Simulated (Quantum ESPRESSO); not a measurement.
# Carriers in GeF2 (invented, fluorite type), part 4 of 6

Aim: where do the bands of GeF2 (invented, fluorite type) have their extrema, how heavy are electrons and holes, and what Seebeck coefficient follows?

Quantum ESPRESSO 7.5; DFT LDA, scalar-relativistic, plane waves, GBRV ultrasoft pseudopotentials.

So far, gap on the ground-state mesh (eV): step 2 (a first look on a coarse mesh) 3.12; step 3 (relaxation) 3.67. The relaxed cell has a = 5.365 Å (conventional setting).

**5. Band mesh and path**

Transport needs the bands over the whole zone. They are solved at fixed density on 18×18×18 points, with empty bands.

nscf.in reads:

```
&CONTROL
  verbosity = 'high'
  calculation = 'nscf'
  prefix      = 'x'
  outdir      = './tmp'
  pseudo_dir  = './pseudo'
/
&SYSTEM
  nbnd = 23
  ibrav       = 0
  nat         = 3
  ntyp        = 2
  ecutwfc     = 45.0
  ecutrho     = 270.0
  occupations = 'fixed'
/
&ELECTRONS
  diago_full_acc = .true.
  diago_thr_init = 1.0d-9
  conv_thr         = 1.0d-12
  mixing_beta      = 0.7
  electron_maxstep = 100
/
ATOMIC_SPECIES
 Ge     72.6300  Ge.upf
 F      18.9984  F.upf
CELL_PARAMETERS angstrom
     0.000000000    2.682454657    2.682454657
     2.682454657    0.000000000    2.682454657
     2.682454657    2.682454657    0.000000000
ATOMIC_POSITIONS crystal
 Ge     0.000000000   0.000000000   0.000000000
 F      0.250000000   0.250000000   0.250000000
 F      0.750000000   0.750000000   0.750000000
K_POINTS automatic
 18 18 18 0 0 0
```

Run with:

```
> OMP_NUM_THREADS=1 mpirun -n 4 pw.x -nk 4 -in nscf.in > nscf.out
```

The program printed:

```text
[banner, memory and clock lines left out]
Program PWSCF v.7.5

     Atomic positions and unit cell read from directory:
     ./tmp/x.save/

     Message from routine setup:
     using ibrav=0 with symmetry is DISCOURAGED, use correct ibrav instead

     G-vector sticks info

     bravais-lattice index     =            0
     lattice parameter (alat)  =       7.1688  a.u.
     unit-cell volume          =     260.5096 (a.u.)^3
     number of atoms/cell      =            3
     number of atomic types    =            2
     number of electrons       =        28.00
     number of Kohn-Sham states=           23
     kinetic-energy cutoff     =      45.0000  Ry
     charge density cutoff     =     270.0000  Ry
     Exchange-correlation=  SLA  PZ   NOGX NOGC
                           (   1   1   0   0   0   0   0)

     celldm(1)=   7.168797  celldm(2)=   0.000000  celldm(3)=   0.000000
     celldm(4)=   0.000000  celldm(5)=   0.000000  celldm(6)=   0.000000

     crystal axes: (cart. coord. in units of alat)
               a(1) = (   0.000000   0.707107   0.707107 )
               a(2) = (   0.707107   0.000000   0.707107 )
               a(3) = (   0.707107   0.707107   0.000000 )

     reciprocal axes: (cart. coord. in units 2 pi/alat)
               b(1) = ( -0.707107  0.707107  0.707107 )
               b(2) = (  0.707107 -0.707107  0.707107 )
               b(3) = (  0.707107  0.707107 -0.707107 )

     PseudoPot. # 1 for Ge read from file:
     ./pseudo/Ge.upf
     Pseudo is Ultrasoft + core correction, Zval = 14.0
     Using radial grid of  873 points,  6 beta functions with:
                l(1) =   0
                l(2) =   0
                l(3) =   1
                l(4) =   1
                l(5) =   2
                l(6) =   2
     Q(r) pseudized with  8 coefficients,  rinner =    1.400   1.400   1.400
                                                       1.400   1.400

     PseudoPot. # 2 for F  read from file:
     ./pseudo/F.upf
     Pseudo is Ultrasoft, Zval =  7.0
     Using radial grid of  799 points,  4 beta functions with:
                l(1) =   0
                l(2) =   0
                l(3) =   1
                l(4) =   1
     Q(r) pseudized with  8 coefficients,  rinner =    0.950   0.950   0.950

     atomic species   valence    mass     pseudopotential
     Ge               14.00    72.63000     Ge( 1.00)
     F                 7.00    18.99840     F ( 1.00)

     48 Sym. Ops., with inversion, found

   Cartesian axes

     site n.     atom                  positions (alat units)
         1        Ge     tau(   1) = (   0.0000000   0.0000000   0.0000000  )
         2        F      tau(   2) = (   0.3535534   0.3535534   0.3535534  )
         3        F      tau(   3) = (   1.0606602   1.0606602   1.0606602  )

   Crystallographic axes

     site n.     atom                  positions (cryst. coord.)
         1        Ge     tau(   1) = (  0.0000000  0.0000000  0.0000000  )
         2        F      tau(   2) = (  0.2500000  0.2500000  0.2500000  )
         3        F      tau(   3) = (  0.7500000  0.7500000  0.7500000  )

     number of k points=   195
                       cart. coord. in units 2pi/alat
        k(    1) = (   0.0000000   0.0000000   0.0000000), wk =   0.0003429
        k(    2) = (   0.0392837   0.0392837  -0.0392837), wk =   0.0027435
        k(    3) = (   0.0785674   0.0785674  -0.0785674), wk =   0.0027435
        k(    4) = (   0.1178511   0.1178511  -0.1178511), wk =   0.0027435
        k(    5) = (   0.1571348   0.1571348  -0.1571348), wk =   0.0027435
        k(    6) = (   0.1964186   0.1964186  -0.1964186), wk =   0.0027435
        [...]

                       cryst. coord.
        k(    1) = (   0.0000000   0.0000000   0.0000000), wk =   0.0003429
        k(    2) = (  -0.0000000  -0.0000000   0.0555556), wk =   0.0027435
        k(    3) = (  -0.0000000  -0.0000000   0.1111111), wk =   0.0027435
        k(    4) = (   0.0000000   0.0000000   0.1666667), wk =   0.0027435
        k(    5) = (  -0.0000000  -0.0000000   0.2222222), wk =   0.0027435
        k(    6) = (  -0.0000000  -0.0000000   0.2777778), wk =   0.0027435
        [...]

     Dense  grid:    19579 G-vectors     FFT dimensions: (  40,  40,  40)

     Smooth grid:    10777 G-vectors     FFT dimensions: (  32,  32,  32)

     Dynamical RAM for                 wfc:       0.47 MB

     Dynamical RAM for     wfc (w. buffer):       0.47 MB

     Dynamical RAM for           str. fact:       0.60 MB

     Dynamical RAM for           local pot:       0.00 MB

     Dynamical RAM for          nlocal pot:       0.69 MB

     Dynamical RAM for                qrad:       2.64 MB

     Dynamical RAM for          rho,v,vnew:       2.36 MB

     Dynamical RAM for           G-vectors:       1.20 MB

     Dynamical RAM for          h,s,v(r/c):       0.10 MB

     Dynamical RAM for          <psi|beta>:       0.01 MB

     Dynamical RAM for                 psi:       0.93 MB

     Dynamical RAM for                hpsi:       0.93 MB

     Dynamical RAM for                spsi:       0.93 MB

     Dynamical RAM for      wfcinit/wfcrot:       0.94 MB

     Dynamical RAM for           addusdens:      14.26 MB

     The potential is recalculated from file :
     ./tmp/x.save/charge-density

     Starting wfcs are   17 randomized atomic wfcs +    6 random wfcs

     Band Structure Calculation
     Davidson diagonalization with overlap

     Computing kpt #:     1  of    49 on this pool

     Computing kpt #:     2  of    49 on this pool

     Computing kpt #:     3  of    49 on this pool

     Computing kpt #:     4  of    49 on this pool

     Computing kpt #:     5  of    49 on this pool

     Computing kpt #:     6  of    49 on this pool

     Computing kpt #:     7  of    49 on this pool

     Computing kpt #:     8  of    49 on this pool

     Computing kpt #:     9  of    49 on this pool

     Computing kpt #:    10  of    49 on this pool

     Computing kpt #:    11  of    49 on this pool

     Computing kpt #:    12  of    49 on this pool

     Computing kpt #:    13  of    49 on this pool

     Computing kpt #:    14  of    49 on this pool

     Computing kpt #:    15  of    49 on this pool

     Computing kpt #:    16  of    49 on this pool

[...]
Computing kpt #:    42  of    49 on this pool

     Computing kpt #:    43  of    49 on this pool

     Computing kpt #:    44  of    49 on this pool

     Computing kpt #:    45  of    49 on this pool

     Computing kpt #:    46  of    49 on this pool

     Computing kpt #:    47  of    49 on this pool

     Computing kpt #:    48  of    49 on this pool

     Computing kpt #:    49  of    49 on this pool

     ethr =  1.00E-09,  avg # of iterations = 20.8

     End of band structure calculation

          k = 0.0000 0.0000 0.0000 (  1363 PWs)   bands (ev):

   -18.0602 -18.0602 -18.0602 -18.0462 -18.0462 -17.1517 -15.8031   0.7206
     1.0925   1.0925   1.0925   2.2588   2.2588   2.2588  10.6544  10.6544
    10.6544  16.3225  19.6446  19.6446  23.8597  23.8597  23.8597

          k = 0.0393 0.0393-0.0393 (  1351 PWs)   bands (ev):

   -18.0630 -18.0600 -18.0600 -18.0462 -18.0462 -17.1394 -15.8072   0.5363
     1.0686   1.0911   1.0911   2.2438   2.2438   2.4746  10.5877  10.6904
    10.6904  16.4852  19.6063  19.6063  23.8083  23.8666  23.8666

          k = 0.0786 0.0786-0.0786 (  1327 PWs)   bands (ev):

   -18.0713 -18.0592 -18.0592 -18.0461 -18.0461 -17.1027 -15.8202   0.1354
     1.0319   1.0880   1.0880   2.1999   2.1999   2.9333  10.4248  10.7950
    10.7950  16.9163  19.5056  19.5056  23.6411  23.8921  23.8921

          k = 0.1179 0.1179-0.1179 (  1330 PWs)   bands (ev):

   -18.0849 -18.0583 -18.0583 -18.0460 -18.0460 -17.0415 -15.8441  -0.3075
     0.9860   1.0854   1.0854   2.1311   2.1311   3.4510  10.2411  10.9573
    10.9573  17.4770  19.3744  19.3744  23.2850  23.9457  23.9457

     [... levels at further points cut ...]
          k =-0.7071 0.3143-0.0000 (  1328 PWs)   bands (ev):

   -18.1432 -18.1175 -18.0494 -18.0443 -18.0438 -16.3151 -16.2104  -2.6687
    -0.4960   0.8805   1.3655   2.8533   2.8951   5.2590  10.5374  11.1362
    12.5229  14.3696  20.3013  21.7532  22.5703  25.2102  25.4466

     highest occupied, lowest unoccupied level (ev):     5.2943    8.9570

     XML data file, pseudopotentials, collected wavefunctions
```

Elapsed: 9.4 s, on 4 MPI ranks of Arm Neoverse V1, shared host; peak memory 0.08 GiB.

Numbers from this step:

- gap on the band mesh: 3.663 eV

**6. Bands along a path**

The levels are followed along a path through the zone.

A path through the symmetry points, for the eye.

bands.in, as its differences from nscf.in of step 5:

```diff
@@ -2,3 +2,3 @@
   verbosity = 'high'
-  calculation = 'nscf'
+  calculation = 'bands'
   prefix      = 'x'
@@ -34,3 +34,12 @@
  F      0.750000000   0.750000000   0.750000000
-K_POINTS automatic
- 18 18 18 0 0 0
+K_POINTS crystal
+ 50
+   0.000000000  0.000000000  0.000000000 1
+   0.062500000  0.000000000  0.062500000 1
+   0.125000000  0.000000000  0.125000000 1
+   0.187500000  0.000000000  0.187500000 1
+   0.250000000  0.000000000  0.250000000 1
+   0.312500000  0.000000000  0.312500000 1
+   0.375000000  0.000000000  0.375000000 1
+   0.437500000  0.000000000  0.437500000 1
+      [... 42 more points cut here ...]
```

Run with:

```
> OMP_NUM_THREADS=1 mpirun -n 4 pw.x -nk 4 -in bands.in > bands.out
```

The program printed:

```text
[banner, memory and clock lines left out]
Program PWSCF v.7.5

     Atomic positions and unit cell read from directory:
     ./tmp/x.save/

     Message from routine setup:
     using ibrav=0 with symmetry is DISCOURAGED, use correct ibrav instead

     G-vector sticks info

     bravais-lattice index     =            0
     lattice parameter (alat)  =       7.1688  a.u.
     unit-cell volume          =     260.5096 (a.u.)^3
     number of atoms/cell      =            3
     number of atomic types    =            2
     number of electrons       =        28.00
     number of Kohn-Sham states=           23
     kinetic-energy cutoff     =      45.0000  Ry
     charge density cutoff     =     270.0000  Ry
     Exchange-correlation=  SLA  PZ   NOGX NOGC
                           (   1   1   0   0   0   0   0)

     celldm(1)=   7.168797  celldm(2)=   0.000000  celldm(3)=   0.000000
     celldm(4)=   0.000000  celldm(5)=   0.000000  celldm(6)=   0.000000

     crystal axes: (cart. coord. in units of alat)
               a(1) = (   0.000000   0.707107   0.707107 )
               a(2) = (   0.707107   0.000000   0.707107 )
               a(3) = (   0.707107   0.707107   0.000000 )

     reciprocal axes: (cart. coord. in units 2 pi/alat)
               b(1) = ( -0.707107  0.707107  0.707107 )
               b(2) = (  0.707107 -0.707107  0.707107 )
               b(3) = (  0.707107  0.707107 -0.707107 )

     PseudoPot. # 1 for Ge read from file:
     ./pseudo/Ge.upf
     Pseudo is Ultrasoft + core correction, Zval = 14.0
     Using radial grid of  873 points,  6 beta functions with:
                l(1) =   0
                l(2) =   0
                l(3) =   1
                l(4) =   1
                l(5) =   2
                l(6) =   2
     Q(r) pseudized with  8 coefficients,  rinner =    1.400   1.400   1.400
                                                       1.400   1.400

     PseudoPot. # 2 for F  read from file:
     ./pseudo/F.upf
     Pseudo is Ultrasoft, Zval =  7.0
     Using radial grid of  799 points,  4 beta functions with:
                l(1) =   0
                l(2) =   0
                l(3) =   1
                l(4) =   1
     Q(r) pseudized with  8 coefficients,  rinner =    0.950   0.950   0.950

     atomic species   valence    mass     pseudopotential
     Ge               14.00    72.63000     Ge( 1.00)
     F                 7.00    18.99840     F ( 1.00)

     48 Sym. Ops., with inversion, found

   Cartesian axes

     site n.     atom                  positions (alat units)
         1        Ge     tau(   1) = (   0.0000000   0.0000000   0.0000000  )
         2        F      tau(   2) = (   0.3535534   0.3535534   0.3535534  )
         3        F      tau(   3) = (   1.0606602   1.0606602   1.0606602  )

   Crystallographic axes

     site n.     atom                  positions (cryst. coord.)
         1        Ge     tau(   1) = (  0.0000000  0.0000000  0.0000000  )
         2        F      tau(   2) = (  0.2500000  0.2500000  0.2500000  )
         3        F      tau(   3) = (  0.7500000  0.7500000  0.7500000  )

     number of k points=    50
                       cart. coord. in units 2pi/alat
        k(    1) = (   0.0000000   0.0000000   0.0000000), wk =   0.0400000
        k(    2) = (   0.0000000   0.0883883   0.0000000), wk =   0.0400000
        k(    3) = (   0.0000000   0.1767767   0.0000000), wk =   0.0400000
        k(    4) = (  -0.0000000   0.2651650   0.0000000), wk =   0.0400000
        k(    5) = (   0.0000000   0.3535534   0.0000000), wk =   0.0400000
        k(    6) = (   0.0000000   0.4419417  -0.0000000), wk =   0.0400000
        [...]

                       cryst. coord.
        k(    1) = (   0.0000000   0.0000000   0.0000000), wk =   0.0400000
        k(    2) = (   0.0625000   0.0000000   0.0625000), wk =   0.0400000
        k(    3) = (   0.1250000   0.0000000   0.1250000), wk =   0.0400000
        k(    4) = (   0.1875000   0.0000000   0.1875000), wk =   0.0400000
        k(    5) = (   0.2500000   0.0000000   0.2500000), wk =   0.0400000
        k(    6) = (   0.3125000   0.0000000   0.3125000), wk =   0.0400000
        [...]

     Dense  grid:    19579 G-vectors     FFT dimensions: (  40,  40,  40)

     Smooth grid:    10777 G-vectors     FFT dimensions: (  32,  32,  32)

     Dynamical RAM for                 wfc:       0.47 MB

     Dynamical RAM for     wfc (w. buffer):       0.47 MB

     Dynamical RAM for           str. fact:       0.60 MB

     Dynamical RAM for           local pot:       0.00 MB

     Dynamical RAM for          nlocal pot:       0.69 MB

     Dynamical RAM for                qrad:       2.64 MB

     Dynamical RAM for          rho,v,vnew:       2.36 MB

     Dynamical RAM for           G-vectors:       1.20 MB

     Dynamical RAM for          h,s,v(r/c):       0.10 MB

     Dynamical RAM for          <psi|beta>:       0.01 MB

     Dynamical RAM for                 psi:       0.93 MB

     Dynamical RAM for                hpsi:       0.93 MB

     Dynamical RAM for                spsi:       0.93 MB

     Dynamical RAM for      wfcinit/wfcrot:       0.94 MB

     Dynamical RAM for           addusdens:      14.26 MB

     The potential is recalculated from file :
     ./tmp/x.save/charge-density

     Starting wfcs are   17 randomized atomic wfcs +    6 random wfcs

     Band Structure Calculation
     Davidson diagonalization with overlap

     Computing kpt #:     1  of    13 on this pool

     Computing kpt #:     2  of    13 on this pool

     Computing kpt #:     3  of    13 on this pool

     Computing kpt #:     4  of    13 on this pool

     Computing kpt #:     5  of    13 on this pool

     Computing kpt #:     6  of    13 on this pool

     Computing kpt #:     7  of    13 on this pool

     Computing kpt #:     8  of    13 on this pool

     Computing kpt #:     9  of    13 on this pool

     Computing kpt #:    10  of    13 on this pool

     Computing kpt #:    11  of    13 on this pool

     Computing kpt #:    12  of    13 on this pool

     Computing kpt #:    13  of    13 on this pool

     ethr =  1.00E-09,  avg # of iterations = 19.4

     End of band structure calculation

          k = 0.0000 0.0000 0.0000 (  1363 PWs)   bands (ev):

   -18.0602 -18.0602 -18.0602 -18.0462 -18.0462 -17.1517 -15.8031   0.7206
     1.0925   1.0925   1.0925   2.2588   2.2588   2.2588  10.6544  10.6544
    10.6544  16.3225  19.6446  19.6446  23.8597  23.8597  23.8597

          k = 0.0000 0.0884 0.0000 (  1335 PWs)   bands (ev):

   -18.0652 -18.0596 -18.0596 -18.0463 -18.0460 -17.1312 -15.8098   0.4287
     1.0299   1.0299   1.1569   2.2860   2.2860   2.5162  10.4934  10.7407
    10.7407  16.5862  19.4535  19.7213  23.6961  23.9101  23.9101

          k = 0.0000 0.1768 0.0000 (  1323 PWs)   bands (ev):

   -18.0795 -18.0579 -18.0579 -18.0470 -18.0454 -17.0724 -15.8285  -0.1670
     0.8639   0.8639   1.3430   2.3553   2.3553   3.0158  10.1084  10.9814
    10.9814  17.1065  19.1527  19.9513  23.2385  24.0541  24.0541

          k =-0.0000 0.2652 0.0000 (  1327 PWs)   bands (ev):

   -18.1011 -18.0553 -18.0553 -18.0479 -18.0447 -16.9824 -15.8558  -0.8271
     0.6397   0.6397   1.6291   2.4458   2.4458   3.5374   9.6700  11.3288
    11.3288  16.9928  19.6497  20.3349  22.5721  24.2558  24.2558

     [... levels at further points cut ...]
          k = 0.0000 0.7071 0.0000 (  1338 PWs)   bands (ev):

   -18.1960 -18.0520 -18.0444 -18.0444 -18.0414 -16.5692 -15.9621  -2.8162
    -0.1418  -0.1418   2.7701   2.7701   2.9810   4.9171   8.9838  12.6509
    12.6509  13.7812  19.8497  24.4419  24.4419  24.5133  24.6340

     XML data file, pseudopotentials, collected wavefunctions
```

The job ended after 3 s (4 MPI ranks; peak memory 0.08 GiB; 12 s of CPU time).

Electronic bands along the path, in eV, zero at the Fermi or highest occupied level of the dense run; v1 is the highest filled band, c1 the lowest empty one:

```tsv
point	v4	v3	v2	v1	c1	c2	c3	c4
Γ	-4.20	-3.04	-3.04	-3.04	5.36	5.36	5.36	11.03
X	-2.52	-2.52	-2.31	-0.38	3.69	7.36	7.36	8.49
U	-3.22	-2.80	-2.38	-0.09	4.75	6.38	7.18	9.13
jump to K	-3.22	-2.80	-2.38	-0.09	4.75	6.38	7.18	9.13
Γ	-4.20	-3.04	-3.04	-3.04	5.36	5.36	5.36	11.03
L	-4.14	-3.62	-3.62	0.00	4.82	6.64	6.64	13.28
W	-4.18	-2.43	-2.41	-0.03	5.54	5.54	7.22	9.10
X	-2.52	-2.52	-2.31	-0.38	3.69	7.36	7.36	8.49
```

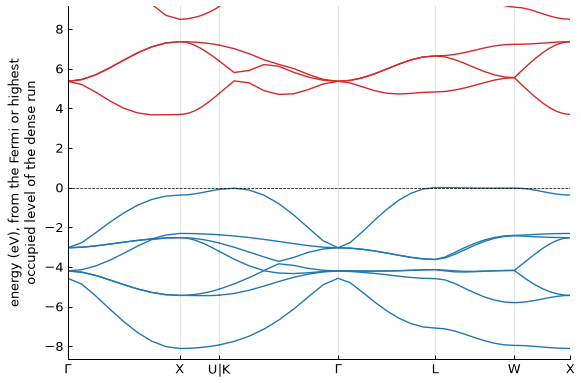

Electronic bands along the path; lines of filled and empty bands in two colours.

On this path the gap is indirect, 3.67 eV, with the valence top at L and the conduction bottom between Γ and X. The least direct gap is 4.07 eV.

[end of part 4 of 6]

[Launcher and loader lines and one remark on files are left out of these logs.]

[Logs are printed without paths, hosts, clocks, repeated set-up lines and the standing remarks that a program may print on its own settings, such as how far it seeks lower states.]

[Hosts, paths, dates, database ids (printed as entryN), source tags and the programs' standing remarks are cut or masked in the printed files.]
